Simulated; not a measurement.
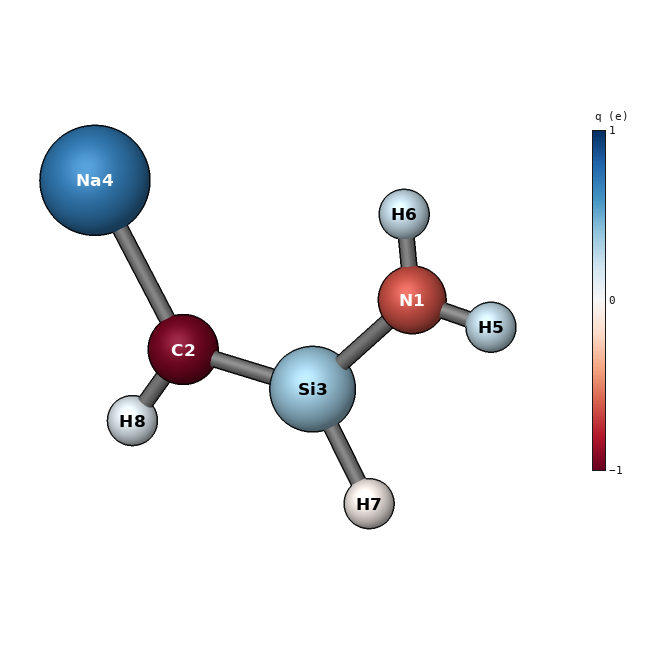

Atoms are coloured by their Mulliken charges. The computed structure is the end point of a PBE0-D4/def2-TZVP optimisation. No frequency run is at hand to confirm it as a minimum. Properties computed with RKS PBE0-D4/def2-TZVP.

Question: Which atom carries the highest charge (most positive or least negative)?

Answer: Na4 (0.70 e).

Question: And the lowest?

Answer: C2 (−0.95 e).

Give the Mulliken charges atom by atom.

```
atom  value (e)
  N1      −0.64
  C2      −0.95
 Si3       0.37
 Na4       0.70
  H5       0.24
  H6       0.22
  H7      −0.05
  H8       0.11
```

Mulliken values depend strongly on the basis set and can even reverse the polarity of a bond.

The PBE0-D4/def2-TZVP run behind this (8 atoms in its input) took 60 s of wall time on 2 threads of Arm Neoverse V2. The host was shared with other jobs. The program was a development build.
